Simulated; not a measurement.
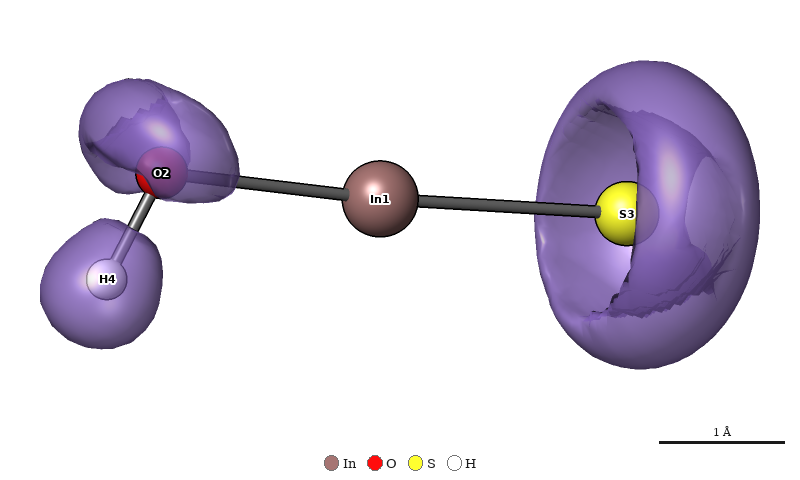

HInOS. Isosurface of the ELF at 0.85 (purple), seen at a tilt. Only the valence region is drawn (cores and ρ < 0.01 e/Å³ removed).

Geometry: B3LYP-D3(BJ)/def2-SVP; core potentials replace the inner electrons of In.

These are results of isolated molecule in a Gaussian basis; Kohn-Sham density functional theory, functional PBE0, not measurements.

Q: Describe the localisation domains.

A: At this value the surface marks out one region around a hydrogen nucleus, one ring or bowl of non-bonding electrons around S and one lobe on O, pointing away from the bonds (lone pairs, which may merge into one lobe).

Values along some short contacts:
In–O (1.98 Å): the ELF peaks at about 0.80 in the valence shell of O, 0.6 Å from its nucleus, and drops to about 0.15 between the two atoms. In–S (2.22 Å): the ELF peaks at about 0.65 in the valence shell of S, 0.9 Å from its nucleus, and drops to about 0.25 between the two atoms.

The run behind this (4 atoms in its input) took 9.6 s of wall time on one thread of Intel Xeon at 2.5 GHz (Skylake/Cascade Lake). The host was shared with other jobs. The program was a development build.
